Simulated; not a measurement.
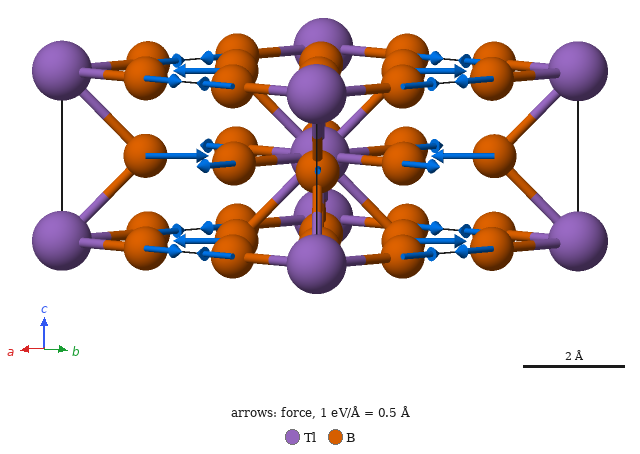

Starting geometry of crystalline TlB₈ (a generated structure, set up in I4/mmm) (coarse preliminary run) with the computed forces as blue arrows. A ball-and-stick model of the conventional cell (2 times the calculation's cell), seen from a free direction. Lengths and directions refer to the drawn axes.

Method: DFT PBE, scalar-relativistic, plane waves, PAW.

The input:
```yaml
crystal:
  lattice:
    - [-3.63431259, 3.63431259, 1.70079827]
    - [3.63431259, -3.63431259, 1.70079827]
    - [3.63431259, 3.63431259, -1.70079827]
  atoms:
    - { symbol: Tl, position: [0.0, 0.0, 0.0] }
    - { symbol: B, position: [0.33815244, 0.33815244, 0.67630488] }
    - { symbol: B, position: [0.66184756, 0.66184756, 0.32369512] }
    - { symbol: B, position: [0.66184756, 0.33815244, 0.0] }
    - { symbol: B, position: [0.0, 0.67072177, 0.67072177] }
    - { symbol: B, position: [0.32927823, 0.0, 0.32927823] }
    - { symbol: B, position: [0.67072177, 0.0, 0.67072177] }
    - { symbol: B, position: [0.0, 0.32927823, 0.32927823] }
    - { symbol: B, position: [0.33815244, 0.66184756, 0.0] }
basis:
  ecutwfc: 420
kpoints:
  mp_grid: { grid: [6, 6, 6] }
hamiltonian:
  xc: pbe
scf:
  occupations: { method: gaussian, width: 0.1 }
  lower_state_search: "off"
output:
  forces: true
  stress: true
  eigenvalues: true
relax:
  adjacent_minimum: "off"
  f_tol: 0.04
  max_steps: 70
  cell: { stress_tol: 0.4 }
```

Command:
```bash
dft run input.yaml --threads 1 --pin off --max-ram 2560MiB --backend cpu --events-out ev --progress --plain --runs-dir out
```

**Is this structure relaxed? If not, where do the atoms go?**

It isn't relaxed: the largest force vector, on B atoms, is 2.53 eV/Å. The atoms end up moving mostly along the starting forces (cosine between the two patterns 0.93). The largest moves relative to the cell, 1.23 Å, are those of B2, B3, B4 and B9. B4 goes along [−1 1 0]. Tl stays in place. The drawn cell changes as follows: a = b 7.269 → 7.569 Å (+4.1 %), c 3.402 → 3.012 Å (−11.5 %); the volume changes by −4.0 %. Some distances before and after: Tl1–B2 3.476 → 2.389 Å, Tl1–B2 (another image) 2.379 → 3.324 Å, B2–B3 2.485 → 1.612 Å, B5–B8 2.482 → 1.781 Å. New near contacts form: B2–B3 (2.49 → 1.61 Å), B4–B9 (2.49 → 1.61 Å), B5–B6 (2.44 → 1.96 Å), B5–B7 (2.44 → 1.96 Å). Near contacts open: Tl1–B2 (2.38 → 3.32 Å), Tl1–B3 (2.38 → 3.32 Å), Tl1–B4 (2.38 → 3.32 Å), Tl1–B9 (2.38 → 3.32 Å). The space group stays I4/mmm (No. 139). Over 11 accepted moves (12 points after the start) the energy falls by 1502 meV per atom. Largest force component: 2.1 eV/Å at the start, 0.0071 eV/Å at the end. The pressure goes from −6.18 to 0.02 GPa. At 1 point the geometry stayed and the basis and grid were re-selected for the new cell (energy shift of 0.2 meV per atom at most each time).

Run time: the PBE cell relaxation behind this (9 atoms in its input) took 32 s (wall time) on one thread of Intel Xeon 6975P-C (Granite Rapids), with a peak memory of 0.53 GiB. The host was shared, so the time is rough. The program was a development build.
